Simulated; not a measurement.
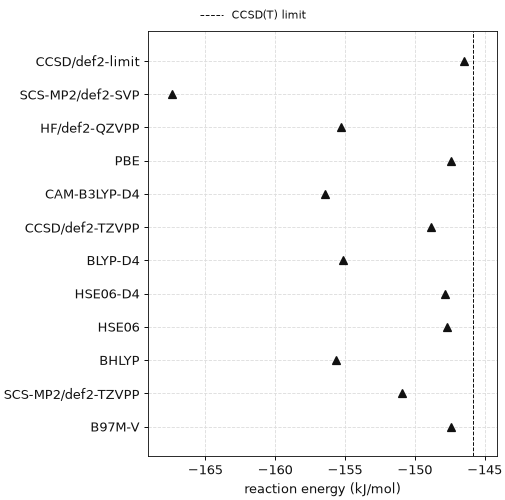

Electronic reaction energy of C₃H₁₀B₂ (BCCBC) + CH₅NSi (C1N[SiH2]1) → CH₆BNSi (BN1C[SiH2]1) + C₃H₉B (CBCC) (SMILES in brackets) at several levels (functionals in def2-TZVPP unless a basis is named), isolated molecules at PBE0-D4 triple-zeta geometries, minima by their frequencies, no zero-point or thermal terms. The line is frozen-core CCSD(T) at the basis limit (MP2 extrapolated from triple and quadruple zeta, plus CCSD(T) less MP2 in a smaller set). No dispersion term is added to PBE, HSE06 and BHLYP. The distance of SCS-MP2/def2-SVP, CCSD/def2-TZVPP and SCS-MP2/def2-TZVPP to the limit includes basis error.

What do zero-point energy and temperature add?

Zero-point change 3.4 kJ/mol; at 298.15 K and 1 bar the CCSD(T) limit plus thermal terms gives an enthalpy of reaction of −143.0 and a free energy of −141.6 kJ/mol (harmonic PBE0-D4 modes, ideal gas).

Give the values.

| level | kJ/mol | less CCSD(T) limit |
| --- | --- | --- |
| CCSD/def2-limit | −146.5 | −0.6 |
| SCS-MP2/def2-SVP | −167.4 | −21.5 |
| HF/def2-QZVPP | −155.3 | −9.5 |
| PBE | −147.4 | −1.5 |
| CAM-B3LYP-D4 | −156.4 | −10.6 |
| CCSD/def2-TZVPP | −148.8 | −3.0 |
| BLYP-D4 | −155.1 | −9.3 |
| HSE06-D4 | −147.9 | −2.0 |
| HSE06 | −147.7 | −1.9 |
| BHLYP | −155.7 | −9.8 |
| SCS-MP2/def2-TZVPP | −150.9 | −5.0 |
| B97M-V | −147.4 | −1.5 |
| CCSD(T) limit | −145.9 | 0.0 |

Note: one conformer of each flexible molecule.
